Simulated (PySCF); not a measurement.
# Ag: atomic calculation

- system: Ag, configuration 1s2 2s2 2p6 3s2 3p6 3d10 4s2 4p6 4d10 5s1, multiplicity 2.
- method: unrestricted PBE, x2c-SVPall, spin-free X2C-1e, Gaussian nucleus (PySCF)

## Input
```python
from pyscf import gto, scf, dft, mp, cc
import basis_set_exchange as bse
mol = gto.M(atom="Ag 0 0 0", charge=0, spin=1, symmetry="D2h",
            basis=gto.basis.parse(bse.get_basis("x2c-SVPall", elements=["Ag"], fmt="nwchem", header=False)),
            nucmod="G")
mf = dft.UKS(mol, xc="PBE").sfx2c1e()
mf.irrep_nelec = {'Ag': (9, 8), 'B1g': (2, 2), 'B2g': (2, 2), 'B3g': (2, 2), 'B1u': (3, 3), 'B2u': (3, 3), 'B3u': (3, 3)}
mf.kernel()
```

The script is an equivalent of what the driver set up; the driver started from orbitals of its own, so the log can be shorter than this script's would be, and it computed the properties (radii, ⟨L²⟩, response) afterwards. It also set what the script leaves out: ang = 26. It held the occupations shell by shell, which the script's counts by irreducible representation don't always enforce.

The run was one of a batch that the task file lists, launched with:
```bash
OMP_NUM_THREADS=1 python <driver script> TASK.json OUT
```

## The program's output (extracts)
```
damping factor = 0
level_shift factor = 0
DIIS = <class 'pyscf.scf.diis.CDIIS'>
diis_start_cycle = 1
diis_space = 10
diis_damp = 0
SCF conv_tol = 1e-09
SCF conv_tol_grad = None
number electrons alpha = 24  beta = 23
XC functionals = PBE
    J. P. Perdew, K. Burke, and M. Ernzerhof.,  Phys. Rev. Lett. 77, 3865 (1996)
    J. P. Perdew, K. Burke, and M. Ernzerhof.,  Phys. Rev. Lett. 78, 1396 (1997)
    J. P. Perdew, K. Burke, and M. Ernzerhof.,  Phys. Rev. Lett. 77, 3865 (1996)
    J. P. Perdew, K. Burke, and M. Ernzerhof.,  Phys. Rev. Lett. 78, 1396 (1997)
cycle= 1 E= -5314.46664214032  delta_E= -0.0117  |g|= 0.142  |ddm|= 0.454
cycle= 2 E= -5314.45577867233  delta_E= 0.0109  |g|= 0.257  |ddm|= 0.282
cycle= 3 E= -5314.47160647014  delta_E= -0.0158  |g|= 0.00271  |ddm|= 0.156
cycle= 4 E= -5314.47160984593  delta_E= -3.38e-06  |g|= 0.00163  |ddm|= 0.00843
cycle= 5 E= -5314.47161066484  delta_E= -8.19e-07  |g|= 6.44e-05  |ddm|= 0.00153
cycle= 6 E= -5314.47161066596  delta_E= -1.12e-09  |g|= 3.76e-06  |ddm|= 6.18e-05
cycle= 7 E= -5314.47161066596  delta_E= -4.55e-12  |g|= 5.91e-08  |ddm|= 2.02e-06
converged SCF energy = -5314.47161066596  <S^2> = 0.7513695  2S+1 = 2.001369
```

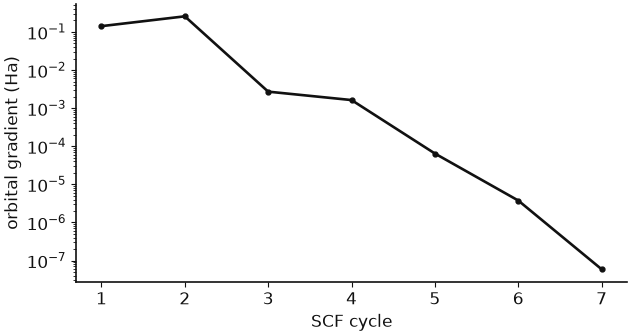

*Convergence: orbital gradient against the SCF cycle.*

The residual falls almost steadily, with no more than small rises or pauses. It goes from 0.14 to 5.9×10⁻⁸ in 7 steps.

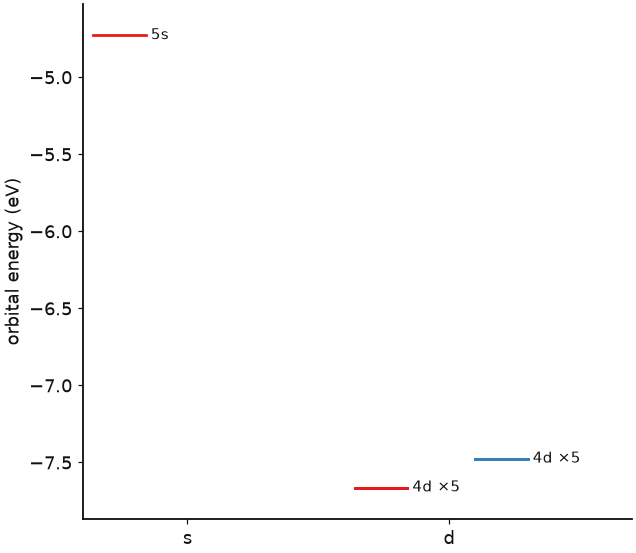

*Orbital energies of the mean field, from the top down to −7.66 eV, by angular momentum, α spin at the left of each column and β at the right; ×n counts the orbitals under one label.*

The highest filled orbital is 5s α at −4.73 eV, the lowest empty one s β at −3.92 eV.

## What the run reported

- outcome: converged
- total energy: −5314.4716 hartree
- ⟨S²⟩: 0.751
- SCF iterations: 7
- hardware: 1 thread of Arm Neoverse V2, 23 GiB of memory available, shared host

## What is odd here

This input holds a deliberate oddity: angular grid far too coarse. The program ran to the end. The state is spherical (⟨L²⟩ = 0), so a coarse angular grid should matter little or not at all here.

Run time: the PySCF run behind this needed 0.14 s (wall time) on one thread of Arm Neoverse V2. The machine was shared with other jobs, which can slow a run. Work shared with other runs, such as the integrals, isn't counted.
